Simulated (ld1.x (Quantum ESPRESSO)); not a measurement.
**Pseudopotential generation for Pd: ultrasoft, PBEsol**

Aim: build the potential from the settings below, then test how well it stands in for the atom: other configurations, scattering, ghost states and the plane-wave cutoff that it needs.

Program: ld1.x (Quantum ESPRESSO) 7.5. Reference atom: PBEsol, scalar-relativistic, spherical and spin-unpolarised. All values are calculated.

### 1 Starting point

Typed settings, in words:

```
element                 : palladium (Pd, Z = 46)
type                    : ultrasoft
frozen core             : [Ar] 3d10
valence charge          : 18
reference configuration : 4s2 4p6 4d10 5s0
partial waves           : 4s (bound): rcut 1.30, rcutus 1.75 bohr; 5s (bound, empty): rcut 1.30, rcutus 1.75 bohr; 4p (bound): rcut 1.30, rcutus 1.60 bohr; 4p channel at -2.1 Ry: rcut 1.30, rcutus 1.60 bohr; 4d (bound): rcut 1.90, rcutus 2.05 bohr; 4d channel at 0.8 Ry: rcut 1.90, rcutus 2.05 bohr
local potential         : all-electron potential smoothed inside 1.60 bohr (lloc = -1)
core correction         : Bessel-smoothed model core, default radius (core density twice the valence density)
augmentation charge     : PSQ, radius 1.35 bohr
```

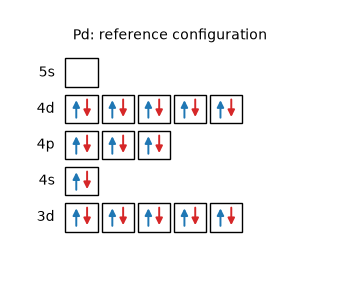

The outer shells as boxes. The arrows follow Hund's rule for the drawing; the calculation itself is spin-unpolarised.

An earlier all-electron run gives the scale for the radii.

All-electron outer shells of the reference configuration (PBEsol, scalar-relativistic, ld1.x):

```
shell  level (eV)  outermost node (bohr)  outermost maximum (bohr)
   3d     -325.50                      –                      0.28
   4s      -85.25                   0.45                      0.85
   4p      -51.14                   0.46                      0.91
   4d       -4.05                   0.45                      1.10
   5s       -3.30                   1.15                      2.67
   5p       -0.23                   1.32                      4.47
```

### 2 The generation run

Input file Pd.in:

```
 &input
   title='Pd', zed=46., rel=1, dft='PBESOL', iswitch=3,
   config='[Kr] 4d10 5s0',
   nld=3, rlderiv=2.25, eminld=-8.0, emaxld=5.0, deld=0.04
 /
 &inputp
   pseudotype=3, tm=.true., lloc=-1, rcloc=1.60,
   nlcc=.true., new_core_ps=.true.,
   which_augfun='PSQ', rmatch_augfun=1.35,
   file_pseudopw='Pd.UPF', file_wfcaegen='ae.wfc', file_wfcncgen='nc.wfc', file_beta='beta', file_chi='chi', file_wfcusgen='us.wfc'
 /
6
4S  1  0   2.00   0.00  1.30  1.75  0.0
5S  2  0   0.00   0.00  1.30  1.75  0.0
4P  2  1   6.00   0.00  1.30  1.60  0.0
4P  2  1   0.00  -2.10  1.30  1.60  0.0
4D  3  2  10.00   0.00  1.90  2.05  0.0
4D  3  2   0.00   0.80  1.90  2.05  0.0
 &test
   configts(1)='4s2 4p6 4d10 5s0'
 /
```

Run with:

```
$ ld1.x < Pd.in > Pd.out
```

Output in Pd.out (without the banner and most projector matrices):

```text
     Program LD1 v.7.5
     --------------------------- All-electron run ----------------------------

     Pd
     scalar relativistic calculation

     atomic number is 46.00
     dft =PBESOL   lsd =0 sic =0 latt =0  beta=0.20 tr2=1.0E-14
     Exchange-correlation= PBESOL
                           (   1   4  10   8   0   0   0)
     mesh =1235 r(mesh) =  99.12271 a.u. xmin = -7.00 dx = 0.01250
     1 Ry =  13.60569312 eV, c = 137.03599908

     n l     nl                  e(Ry)          e(Ha)          e(eV)
     1 0     1S 1( 2.00)     -1775.1810      -887.5905    -24152.5680
     2 0     2S 1( 2.00)      -259.1910      -129.5955     -3526.4728
     2 1     2P 1( 6.00)      -232.4207      -116.2103     -3162.2446
     3 0     3S 1( 2.00)       -46.7061       -23.3530      -635.4688
     3 1     3P 1( 6.00)       -37.9083       -18.9542      -515.7688
     4 0     4S 1( 2.00)        -6.2656        -3.1328       -85.2473
     4 1     4P 1( 6.00)        -3.7588        -1.8794       -51.1404
     3 2     3D 1(10.00)       -23.9237       -11.9619      -325.4986
     4 2     4D 1(10.00)        -0.2977        -0.1488        -4.0500
     5 0     5S 1( 0.00)        -0.2423        -0.1211        -3.2962

     final scf error:  8.7E-15 reached in  26 iterations

     Etot =  -10086.867267 Ry,   -5043.433634 Ha, -137238.820611 eV

     Ekin =   10461.850967 Ry,    5230.925484 Ha,  142340.733761 eV
     Encl =  -24380.167815 Ry,  -12190.083908 Ha, -331709.081578 eV
     Eh   =    4114.305882 Ry,    2057.152941 Ha,   55977.983248 eV
     Exc  =    -282.856302 Ry,    -141.428151 Ha,   -3848.456042 eV

     normalization and overlap integrals

     s(1S/1S) =  1.000000  <r> =   0.0319  <r2> =    0.0014  r(max) =   0.0207
     s(2S/2S) =  1.000000  <r> =   0.1384  <r2> =    0.0226  r(max) =   0.1175
     s(2P/2P) =  1.000000  <r> =   0.1207  <r2> =    0.0178  r(max) =   0.0938
     s(3S/3S) =  1.000000  <r> =   0.3796  <r2> =    0.1648  r(max) =   0.3401
     s(3P/3P) =  1.000000  <r> =   0.3789  <r2> =    0.1668  r(max) =   0.3358
     s(4S/4S) =  1.000000  <r> =   0.9467  <r2> =    1.0170  r(max) =   0.8469
     s(4P/4P) =  1.000000  <r> =   1.0444  <r2> =    1.2538  r(max) =   0.9129
     s(3D/3D) =  1.000000  <r> =   0.3578  <r2> =    0.1527  r(max) =   0.2819
     s(4D/4D) =  1.000000  <r> =   1.5889  <r2> =    3.2425  r(max) =   1.1012
     s(5S/5S) =  1.000000  <r> =   3.4145  <r2> =   13.7121  r(max) =   2.6748

     ------------------------ End of All-electron run ------------------------

     --------------------- Generating US pseudopotential ---------------------

      Generating local potential from pseudized AE potential:
      Matching radius rcloc =   1.6000

      Local pseudo, rcloc= 1.602 Estimated cut-off energy=     9.95 Ry

      Computing core charge for nlcc:

       r > 0.61 : true rho core
      Core charge pseudized with two Bessel functions
      Integrated core pseudo-charge :  17.07
      Wfc-us  4S rcutus= 1.771  Estimated cut-off energy=    18.16 Ry
      Wfc-us  5S rcutus= 1.771  Estimated cut-off energy=    36.97 Ry
      Wfc-us  4P rcutus= 1.602  Estimated cut-off energy=    32.97 Ry
      Wfc-us  4P rcutus= 1.602  Estimated cut-off energy=    51.06 Ry
      Wfc-us  4D rcutus= 2.057  Estimated cut-off energy=    27.55 Ry
      Wfc-us  4D rcutus= 2.057  Estimated cut-off energy=    43.57 Ry

     Q pseudized with Bessel functions
     Expected ecutrho=     259.6762 due to l1=  2   l2=  2

     ------------------- End of pseudopotential generation -------------------

     [... the all-electron block is printed once more ...]


     Computing logarithmic derivative in   2.25947
     Computing logarithmic derivative in   2.25947
     Computing the partial wave expansion
     R is outside the sphere for l=    0 j= 0.00
     R is outside the sphere for l=    0 j= 0.00
     R is outside the sphere for l=    1 j= 0.00
     R is outside the sphere for l=    1 j= 0.00
     R is outside the sphere for l=    2 j= 0.00
     R is outside the sphere for l=    2 j= 0.00

     ---------------------- Testing the pseudopotential ----------------------

     Pd
     scalar relativistic calculation

     atomic number is 46.00   valence charge is 18.00
     dft =PBESOL   lsd =0 sic =0 latt =0  beta=0.20 tr2=1.0E-14
     mesh =1235 r(mesh) =  99.12271 xmin = -7.00 dx = 0.01250

     n l     nl             e AE (Ry)        e PS (Ry)    De AE-PS (Ry)
     1 0     4S   1( 2.00)       -6.26556       -6.26556       -0.00000
     2 1     4P   1( 6.00)       -3.75875       -3.75875       -0.00000
     3 2     4D   1(10.00)       -0.29767       -0.29767        0.00000
     2 0     5S   1( 0.00)       -0.24226       -0.24226       -0.00000

     eps = 1.7E-17  iter =  6

     Etot =  -10086.867267 Ry,   -5043.433634 Ha, -137238.820611 eV
     Etotps =  -335.145599 Ry,    -167.572800 Ha,   -4559.888178 eV

     Ekin =      60.282155 Ry,      30.141077 Ha,     820.180499 eV
     Encl =    -536.594586 Ry,    -268.297293 Ha,   -7300.741274 eV
     Ehrt =     226.012801 Ry,     113.006400 Ha,    3075.060810 eV
     Ecxc =    -107.600552 Ry,     -53.800276 Ha,   -1463.980094 eV
     (Ecc =     -77.835642 Ry,     -38.917821 Ha,   -1059.007860 eV)
     Epseu=      22.754584 Ry,      11.377292 Ha,     309.591880 eV

     ---------------------- End of pseudopotential test ----------------------
```

It took 1.3 s on 1 thread of Neoverse-V1, shared host. This counts the later configuration tests of the new file too.

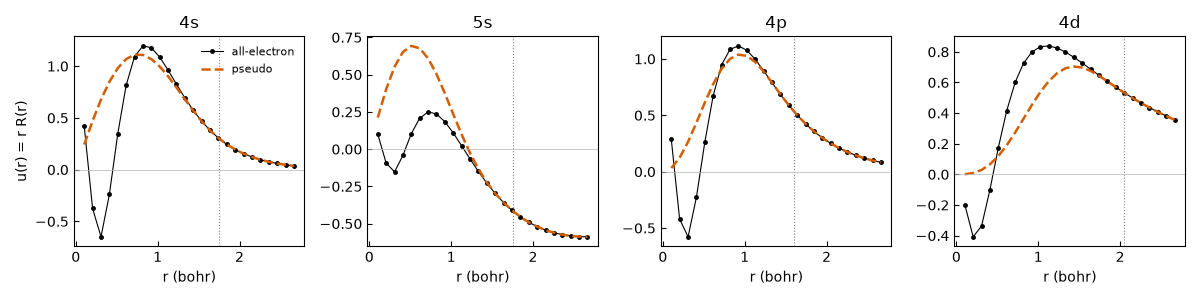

Bound waves of the atom and their pseudo partners (4s, 5s, 4p, 4d), with the matching radii dotted. The curves join 26 sampled radii, too few to resolve the innermost nodes.

### 3 Configuration tests

Input file Pd.test.in:

```
 &input
   title='Pd', zed=46., rel=1, dft='PBESOL', iswitch=2,
   config='[Kr] 4d10 5s0'
 /
 &test
   file_pseudo='Pd.UPF', nconf=8,
   configts(1)='4s2 4p6 4d10 5s0',
   configts(2)='4s2 4p6 4d9 5s0',
   configts(3)='4s2 4p6 4d8 5s0',
   configts(4)='4s2 4p6 4d7 5s0',
   configts(5)='4s1 4p6 4d10 5s0',
   configts(6)='4s2 4p6 4d6 5s0',
   configts(7)='4s2 4p5 4d10 5s0',
   configts(8)='4s2 4p6 4d9 5s1'
 /
```

Run with:

```
$ ld1.x < Pd.test.in > Pd.test.out
```

Pd.test.out, the pseudopotential blocks:

```text
     ---------------------- Testing the pseudopotential ----------------------

     Pd
     scalar relativistic calculation

     atomic number is 46.00   valence charge is 18.00
     dft =PBESOL   lsd =0 sic =0 latt =0  beta=0.20 tr2=1.0E-14
     mesh =1235 r(mesh) =  99.12271 xmin = -7.00 dx = 0.01250

     n l     nl             e AE (Ry)        e PS (Ry)    De AE-PS (Ry)
     1 0     4S   1( 2.00)       -6.26556       -6.26556       -0.00000
     2 1     4P   1( 6.00)       -3.75875       -3.75875       -0.00000
     3 2     4D   1(10.00)       -0.29767       -0.29767        0.00000
     2 0     5S   1( 0.00)       -0.24226       -0.24226       -0.00000

     eps = 1.2E-17  iter =  6

     Etot =  -10086.867267 Ry,   -5043.433634 Ha, -137238.820611 eV
     Etotps =  -335.145599 Ry,    -167.572800 Ha,   -4559.888178 eV

     Ekin =      60.282155 Ry,      30.141077 Ha,     820.180499 eV
     Encl =    -536.594586 Ry,    -268.297293 Ha,   -7300.741274 eV
     Ehrt =     226.012801 Ry,     113.006400 Ha,    3075.060810 eV
     Ecxc =    -107.600552 Ry,     -53.800276 Ha,   -1463.980094 eV
     (Ecc =     -77.835642 Ry,     -38.917821 Ha,   -1059.007860 eV)
     Epseu=      22.754584 Ry,      11.377292 Ha,     309.591880 eV

     ---------------------- End of pseudopotential test ----------------------

     ---------------------- Testing the pseudopotential ----------------------

     Pd
     scalar relativistic calculation

     atomic number is 46.00   valence charge is 18.00
     dft =PBESOL   lsd =0 sic =0 latt =0  beta=0.20 tr2=1.0E-14
     mesh =1235 r(mesh) =  99.12271 xmin = -7.00 dx = 0.01250

     n l     nl             e AE (Ry)        e PS (Ry)    De AE-PS (Ry)
     1 0     4S   1( 2.00)       -7.09972       -7.09920       -0.00053
     2 1     4P   1( 6.00)       -4.58699       -4.58640       -0.00060
     3 2     4D   1( 9.00)       -1.07438       -1.07442        0.00004
     2 0     5S   1( 0.00)       -0.80812       -0.80797       -0.00015

     eps = 8.3E-15  iter = 12

     Etot =  -10086.196958 Ry,   -5043.098479 Ha, -137229.700583 eV
     Etotps =  -334.475288 Ry,    -167.237644 Ha,   -4550.768132 eV
     dEtot_ae =       0.670310 Ry
     dEtot_ps =       0.670311 Ry,   Delta E=      -0.000001 Ry

     Ekin =      60.059524 Ry,      30.029762 Ha,     817.151454 eV
     Encl =    -521.478009 Ry,    -260.739004 Ha,   -7095.069756 eV
     Ehrt =     211.793008 Ry,     105.896504 Ha,    2881.590677 eV
     Ecxc =    -106.919389 Ry,     -53.459694 Ha,   -1454.712392 eV
     (Ecc =     -77.835642 Ry,     -38.917821 Ha,   -1059.007860 eV)
     Epseu=      22.069576 Ry,      11.034788 Ha,     300.271884 eV

     ---------------------- End of pseudopotential test ----------------------

     ---------------------- Testing the pseudopotential ----------------------

     Pd
     scalar relativistic calculation

     atomic number is 46.00   valence charge is 18.00
     dft =PBESOL   lsd =0 sic =0 latt =0  beta=0.20 tr2=1.0E-14
     mesh =1235 r(mesh) =  99.12271 xmin = -7.00 dx = 0.01250

     n l     nl             e AE (Ry)        e PS (Ry)    De AE-PS (Ry)
     1 0     4S   1( 2.00)       -8.11313       -8.11046       -0.00267
     2 1     4P   1( 6.00)       -5.58812       -5.58559       -0.00253
     3 2     4D   1( 8.00)       -2.00795       -2.00865        0.00071
     2 0     5S   1( 0.00)       -1.48215       -1.48147       -0.00068

     eps = 3.2E-15  iter = 13

     Etot =  -10084.666889 Ry,   -5042.333444 Ha, -137208.882938 eV
     Etotps =  -332.944823 Ry,    -166.472411 Ha,   -4529.945086 eV
     dEtot_ae =       2.200378 Ry
     dEtot_ps =       2.200777 Ry,   Delta E=      -0.000398 Ry

     Ekin =      59.776735 Ry,      29.888368 Ha,     813.303919 eV
     Encl =    -502.977362 Ry,    -251.488681 Ha,   -6843.355630 eV
     Ehrt =     195.542001 Ry,      97.771000 Ha,    2660.484454 eV
     Ecxc =    -106.044741 Ry,     -53.022371 Ha,   -1442.812209 eV
     (Ecc =     -77.835642 Ry,     -38.917821 Ha,   -1059.007860 eV)
     Epseu=      20.758544 Ry,      10.379272 Ha,     282.434380 eV

     ---------------------- End of pseudopotential test ----------------------
```

5 tests gave no usable energy difference (4s2 4p6 4d7 5s0; 4s1 4p6 4d10 5s0; 4s2 4p6 4d6 5s0; 4s2 4p5 4d10 5s0; others); the test run stopped with "negative rho".

The tests as a table, with energies relative to 4s2 4p6 4d10 5s0.

| valence configuration | charge | ΔE all-electron (eV) | error AE − PS (meV) |
| --- | --- | --- | --- |
| 4s2 4p6 4d9 5s0 | +1 | 9.120 | 0.0 |
| 4s2 4p6 4d8 5s0 | +2 | 29.938 | -5.4 |

### 4 Does it scatter like the atom?

Taken from the files of the generation run. The phase is arctan(r·u′/u) with u = r·R, unwrapped, with energies in Ry. A pole is an energy at which the radial function vanishes at the test radius. The pseudo phase is shifted by a multiple of π to meet the all-electron one at the reference energy. Levels narrower than the energy grid can be missing from the poles. Left out: p, where the overlap operator is not positive , so their phases aren't trusted. The last column is the largest difference on the grid between −1 and +1 Ry.

```tsv
channel	radius (bohr)	reference (Ry)	poles AE	poles PS	window around the reference with phases within 0.05 rad (Ry)	largest difference near zero (rad)
s	2.26	-0.24	-6.22, 3.95	-6.22, 4.00	the whole range	0.001
d	2.26	-0.30	0.28	0.28	below 2.9	0.001
```

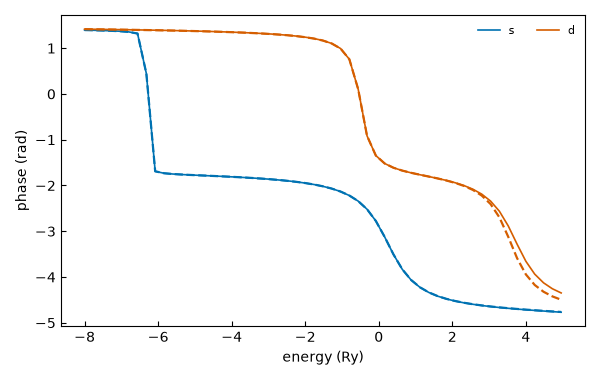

All-electron (solid) and pseudo (dashed) phases against energy.

### 5 Cutoff and ghost test in a Bessel basis

A separate test, outside the generator: the pseudo-atom's Hamiltonian at the reference potential is diagonalised in spherical Bessel functions j_l(qr) that vanish at 20 bohr, with q² up to the cutoff.

No cutoffs are read. The overlap operator is not positive in p (lowest eigenvalue -0.593), so the test is not defined there. The ghost test is not conclusive.

### 6 Results

| quantity | value |
| --- | --- |
| cutoffs | not determined |
| bound ghosts | not determined |
| largest test error (AE − PS) | -5.4 meV, for 4s2 4p6 4d8 5s0 (5 tests unsolved) |
| largest phase difference near zero energy, channels read | 0.001 rad |
| lowest eigenvalue of the overlap (Bessel basis) | -0.593 (p) |
| density cutoff estimated by the generator | 260 Ry |

In words: The overlap operator is not positive definite in p, so a plane-wave run would break down once the basis is large enough. By total energies transferability is good where solved: the largest error is 5.4 meV on 29.9 eV, for 4s2 4p6 4d8 5s0. The test run broke off, so later configurations gave nothing; the verdict rests on few tests. No cutoffs are read. Ghosts could not be judged. Near zero energy the phases of the channels with partial waves that could be evaluated agree within 0.001 rad. These are tests on the free atom; a crystal test is still owed.
